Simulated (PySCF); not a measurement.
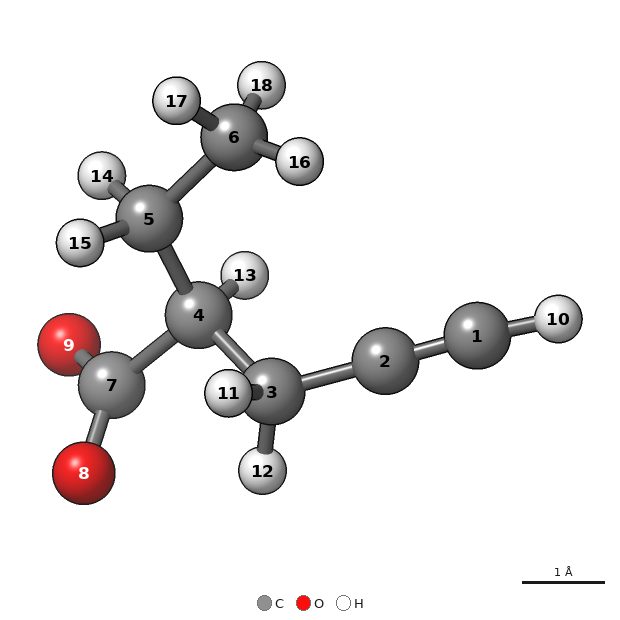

The atoms are numbered. The species has charge −1 and is a spin singlet. Geometry: a frame of a GFN2-xTB molecular-dynamics simulation, not a minimum.

Estimate the angles C1–C2–C3, C2–C1–H10, C2–C3–H11, C3–C4–H13, C4–C3–H11, C4–C5–H14, C4–C7–O9, C5–C4–C7, C5–C6–H17, C6–C5–H14, C7–C4–H13, O8–C7–O9.

```csv
angle,degrees
C1–C2–C3,173.7
C2–C1–H10,172.3
C2–C3–H11,110.2
C3–C4–H13,109.9
C4–C3–H11,102.3
C4–C5–H14,103.7
C4–C7–O9,118.4
C5–C4–C7,114.0
C5–C6–H17,94.4
C6–C5–H14,107.8
C7–C4–H13,106.0
O8–C7–O9,123.9
```

Time and hardware: the PBE0/pcSseg-1 NMR shielding run behind this (18 atoms in its input) took 70 s of wall time on one thread (processor not recorded).
